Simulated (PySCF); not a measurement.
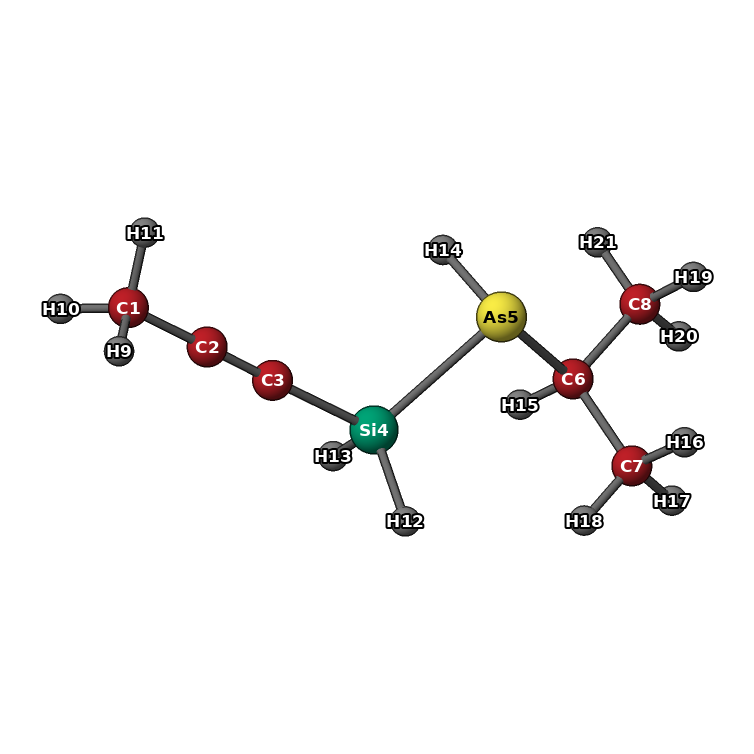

The questions are on IAO charges. Computed geometry: GFN2-xTB optimisation. No frequency run is at hand to confirm it as a minimum. Level of theory: PBE0/pcSseg-1, gas phase (PySCF 2.14.0).

Question: Which atom carries the highest charge (most positive or least negative)?

Answer: Si4 (0.55 e).

Question: And the lowest?

Answer: C1 (−0.44 e).

List the IAO charges.

```json
{"atom": "C1", "value (e)": "−0.44"}
{"atom": "C2", "value (e)": "0.00"}
{"atom": "C3", "value (e)": "−0.37"}
{"atom": "Si4", "value (e)": "0.55"}
{"atom": "As5", "value (e)": "0.09"}
{"atom": "C6", "value (e)": "−0.24"}
{"atom": "C7", "value (e)": "−0.41"}
{"atom": "C8", "value (e)": "−0.41"}
{"atom": "H9", "value (e)": "0.18"}
{"atom": "H10", "value (e)": "0.17"}
{"atom": "H11", "value (e)": "0.17"}
{"atom": "H12", "value (e)": "−0.11"}
{"atom": "H13", "value (e)": "−0.12"}
{"atom": "H14", "value (e)": "−0.03"}
{"atom": "H15", "value (e)": "0.13"}
{"atom": "H16", "value (e)": "0.14"}
{"atom": "H17", "value (e)": "0.14"}
{"atom": "H18", "value (e)": "0.14"}
{"atom": "H19", "value (e)": "0.14"}
{"atom": "H20", "value (e)": "0.14"}
{"atom": "H21", "value (e)": "0.14"}
```

The geometry is semi-empirical. Around As, Si such bond lengths and angles can be off by a tenth of an ångström or more and by several degrees, and values that hang on the shape move with them.

Time and hardware: the PBE0/pcSseg-1 NMR shielding run behind this (21 atoms in its input) took 93 s of wall time on one thread of Arm Neoverse N1, with a peak memory of 1.1 GiB. The host was shared, so the time is rough.
